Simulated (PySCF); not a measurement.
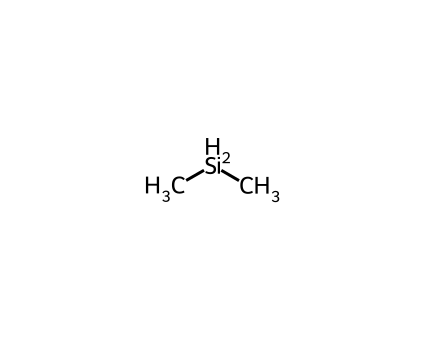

2D structure.

**Transcribe the drawing into SMILES.**

C[SiH2]C

**Give the formula, hydrogens included.**

C2H8Si.

The parts below concern this one geometry. Atoms keep their numbers from picture to picture. The geometry was computed by an optimisation with PBE0-D3(BJ)/def2-SVP. No frequency run is at hand to confirm it as a minimum.

Dipole moment

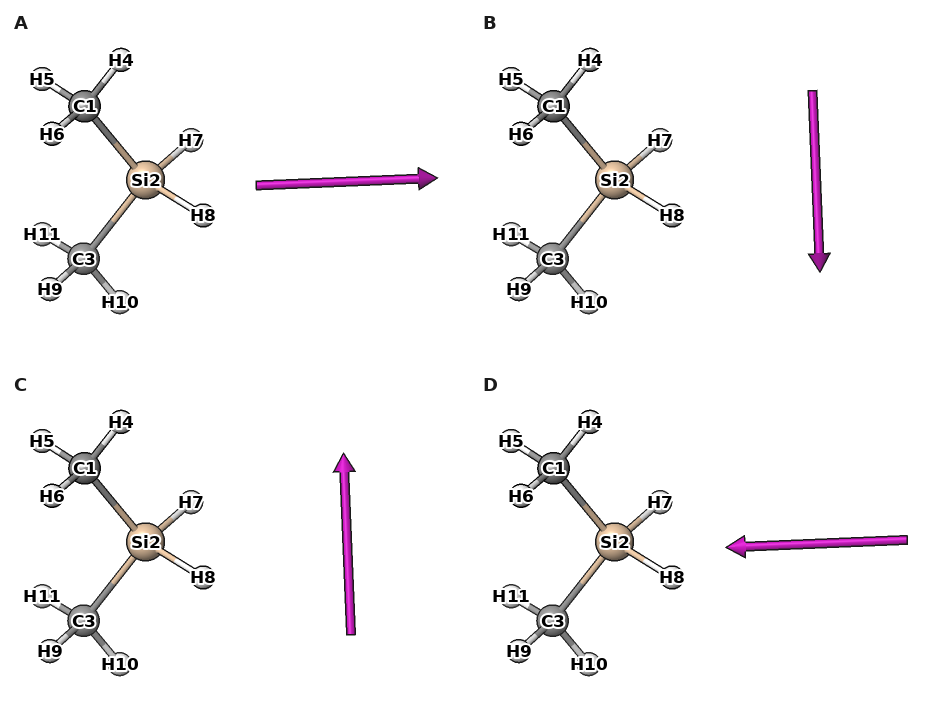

The same molecule four times, each with an arrow. No frequency run is at hand to confirm it as a minimum. Level of theory: PBE0/def2-SVPD in dimethylsulfoxide (IEF-PCM) (PySCF 2.14.0).

**Which arrow points along the dipole moment, from the negative to the positive end?**

D. The dipole moment is 1.06 D; it points from the side of H7, H8 to the side of H5, H6, H9, H11 (the outermost atoms at the two ends).

Bond orders

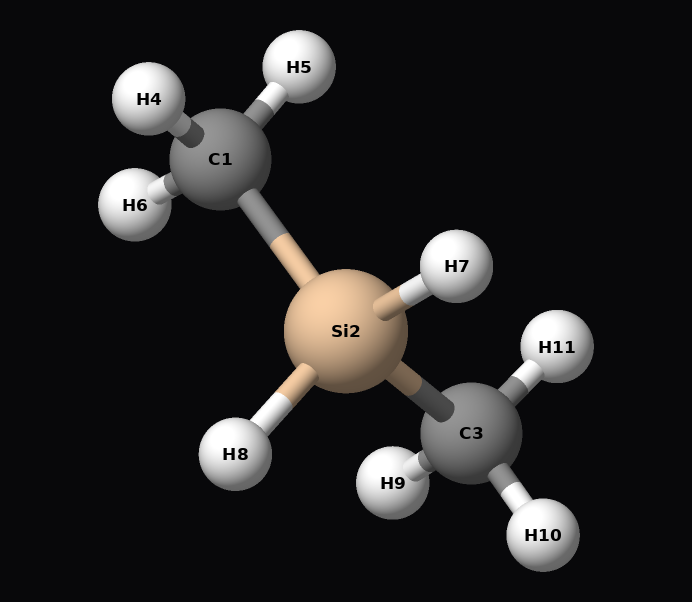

Every bond is drawn as one stick. No frequency run is at hand to confirm it as a minimum. Method: PBE0/pcSseg-1 in chloroform (IEF-PCM) (PySCF 2.14.0).

List the Mayer bond orders of C1–Si2, Si2–H7, C1–H5, C1–H4, C1–H6 (one bond of each equivalent set). Atoms whose distances differ by more than 0.02 Å in this geometry are listed apart.

```
  bond  Mayer order  length (Å)
C1–Si2         0.96       1.881
Si2–H7         0.94       1.499
 C1–H5         0.95       1.101
 C1–H4         0.96       1.101
 C1–H6         0.95       1.101
```

Excitation

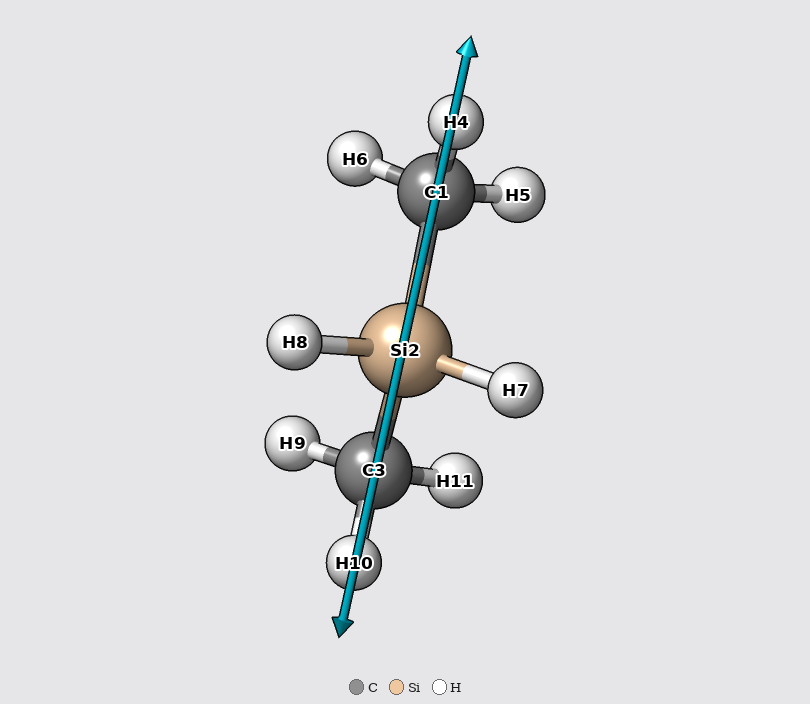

The double arrow shows the direction of the transition dipole to excited singlet state 1 (its length means nothing). No frequency run is at hand to confirm it as a minimum. Properties computed with TDDFT PBE0/def2-SVPD, vertical, IEF-PCM dimethylsulfoxide (non-equilibrium linear response), core orbitals frozen in the response (PySCF 2.14.0).

**Where does the transition lie, and how strong is it?**

8.20 eV (151 nm), oscillator strength 0.072, mainly HOMO → LUMO (weight 0.98); transition dipole 1.52 D.

Wall times with 11 atoms in the input: PBE0/pcSseg-1 NMR shielding, 17 s; TDDFT PBE0/def2-SVPD, 19 s; PBE0-D3(BJ)/def2-SVP geometry optimisation, 22 s. They ran on one thread (processor not recorded). This isn't a like-for-like benchmark.
